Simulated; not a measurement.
**CH₆FInOSi: density, localisation and related maps**

```xyz
11

C    -0.9516    1.0468   -1.3748
F     0.2430   -1.0509    0.1410
In    2.6287   -0.3717    0.6288
O     1.9072    0.3000   -1.2050
Si    0.3860   -0.2369   -1.3410
H    -0.9027    1.6197   -2.3141
H    -0.8347    1.7526   -0.5385
H    -1.9477    0.5821   -1.3103
H     0.1749   -1.2898   -2.3729
H     2.4262    0.8174    1.8470
H     3.4734   -1.8541    0.4732
```

Geometry: PBE0-D3(BJ)/def2-SVP; core potentials replace the inner electrons of In.

All numbers below come from isolated molecule in a Gaussian basis; Kohn-Sham density functional theory, functional PBE0.

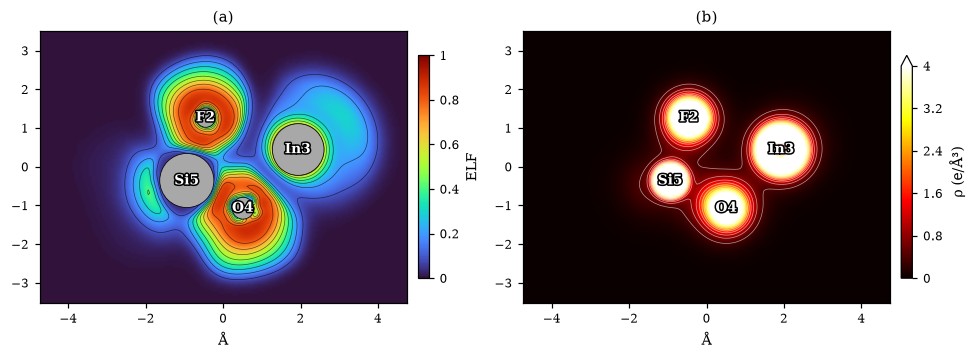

Figure 1. (a) ELF; (b) electron density on the plane of atoms In3, O4 and Si5. Grey discs cover the atomic cores in the ELF map.

Interpret the plot.

- The section cuts through F, In, O and Si sites.
- Si–O (1.62 Å): ρ is about 1.2 e/Å³ halfway; the ELF peaks at about 0.85 between the atoms: a short, strongly polar bond.
- Si–F (1.70 Å): ρ at the midpoint is about 0.83 e/Å³; the ELF peaks at about 0.85 in the valence shell of F, 0.6 Å from its nucleus, and is about 0.45 at the midpoint.
- In–O (2.08 Å): ρ at the midpoint is about 0.57 e/Å³; the ELF peaks at about 0.85 in the valence shell of O, 0.6 Å from its nucleus, and drops to about 0.10 between the two atoms.
- In–Si (2.99 Å): the density is about 0.3 e/Å³ at the midpoint; the ELF is about 0.25 at the midpoint and 0.10 at its lowest between the atoms.
- The ELF also peaks beside O4 and F2, away from the bonds: lone-pair regions.

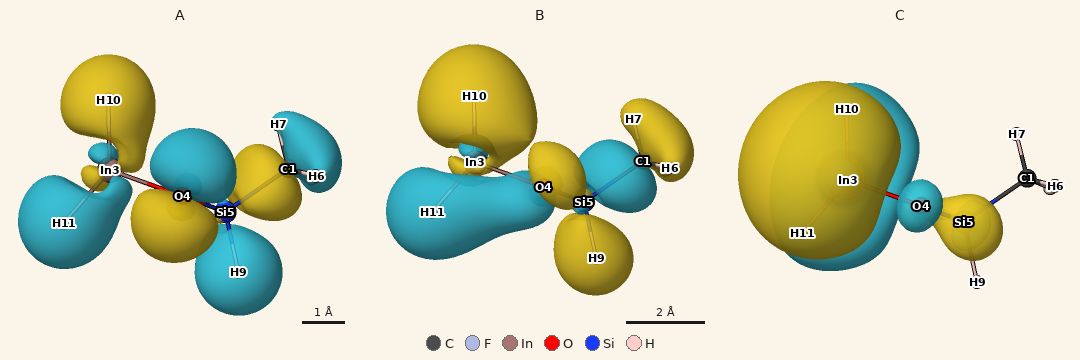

Figure 2. Three frontier orbitals at ±0.06 Å⁻³ᐟ² (yellow and cyan are the two phases), in no order.

Which picture is the HOMO−1, the HOMO and the LUMO?

B is the HOMO−1 (−8.92 eV). It lies mainly on In3 (about 25 %), H10 (about 25 %), H11 (about 15 %), C1 (about 10 %), O4 (about 10 %) and Si5 (about 10 %). A is the HOMO (−7.89 eV). It lies mainly on O4 (about 45 %), In3 (about 10 %), Si5 (about 10 %), H11 (about 10 %), H10 (about 10 %) and C1 (about 10 %). C is the LUMO (−1.23 eV). By Hirshfeld shares it lies mainly on In3 (about 80 %).

What is the HOMO–LUMO gap?

6.66 eV between the orbital energies.

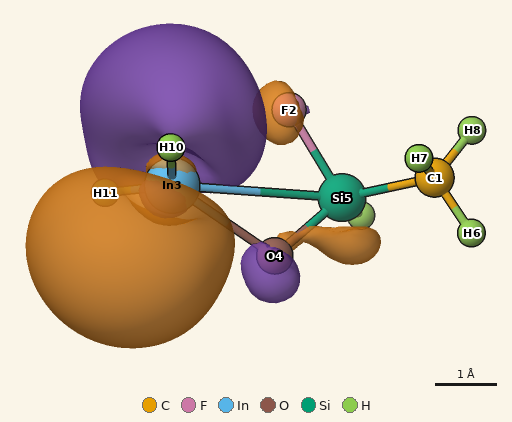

Figure 3. The LUMO at ±0.08 Å⁻³ᐟ² (orange and purple are the two phases), seen from one side.

Where does this orbital lie, and at what energy?

Its weight (Hirshfeld) is mainly on In3 (about 80 %). Its energy is −1.23 eV.

The run behind this (11 atoms in its input) took 4.2 s of wall time on 2 threads of Intel Xeon 6975P-C (Granite Rapids). The command was `dft run input.yaml --threads 2 --pin off --max-ram 4350MiB --events-out events.jsonl --progress --plain --runs-dir runs`. The host was shared, and the program was a development build.
